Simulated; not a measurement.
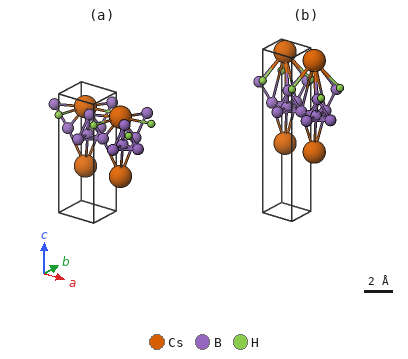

The structure of a crystal of Cs2B4H (a generated structure, set up in P3m1) (coarse preliminary run) before (left) and after (right) a relaxation, at one scale.

Style: ball-and-stick. Shown: the cell of the calculation, repeated 2 × 1 × 1 with one cell outlined, slightly off an axis.

All numbers below come from DFT PBE, scalar-relativistic, plane waves, PAW.

Input
```yaml
crystal:
  lattice:
    - [4.25680496, 0.0, 0.0]
    - [-2.12840248, 3.68650123, 0.0]
    - [0.0, 0.0, 8.94186184]
  atoms:
    - { symbol: Cs, position: [0.33333333, 0.66666667, 0.35482804] }
    - { symbol: Cs, position: [0.33333333, 0.66666667, 0.85399877] }
    - { symbol: B, position: [0.66666667, 0.33333333, 0.85058305] }
    - { symbol: B, position: [0.52184938, 0.47815062, 0.65847255] }
    - { symbol: B, position: [0.52184938, 0.04369876, 0.65847255] }
    - { symbol: B, position: [0.95630124, 0.47815062, 0.65847255] }
    - { symbol: H, position: [0.0, 0.0, 0.82299414] }
basis:
  ecutwfc: 420
kpoints:
  mp_grid: { grid: [6, 6, 2] }
hamiltonian:
  xc: pbe
scf:
  occupations: { method: gaussian, width: 0.1 }
  lower_state_search: "off"
output:
  forces: true
  stress: true
  eigenvalues: true
relax:
  adjacent_minimum: "off"
  f_tol: 0.04
  max_steps: 70
  cell: { stress_tol: 0.4 }
```

Command:
```bash
dft run input.yaml --threads 1 --pin off --max-ram 2560MiB --backend cpu --events-out ev --progress --plain --runs-dir out
```

### Summarise the run.

After 16 accepted moves (19 points after the start) the energy has fallen by 1262 meV per atom. The largest force component goes from 7.2 to 0.014 eV/Å. The pressure goes from 7.68 to 0.06 GPa. The line search rejected the trial step at point 9 of the run. At 2 points the geometry stayed and the basis and grid were re-selected for the new cell (energy shift of 11.1 meV per atom at most each time). The atom that moves furthest relative to the cell is Cs2 (1.32 Å along +c). Largest moves by element: Cs 1.32 Å, B 1.08 Å, H 0.19 Å. The drawn cell changes as follows: a = b 4.257 → 3.554 Å (−16.5 %), c 8.942 → 12.305 Å (+37.6 %); the volume changes by −4.1 %. Among the contacts that change: Cs2–B4 2.234 → 4.069 Å, Cs2–B3 2.458 → 3.194 Å, Cs1–Cs1 4.257 → 3.554 Å, B4–B5 2.407 → 1.792 Å. Among the angles between lasting bonds that change: B3–Cs2–H7 172.9° → 87.3°, B3–Cs2–B3 120.0° → 67.6°, Cs2–B3–Cs2 120.0° → 67.6°. The space group stays P3m1 (No. 156). The run took 91 s on 1 thread of Arm Neoverse V2 (shared host), peak memory 0.35 GiB.
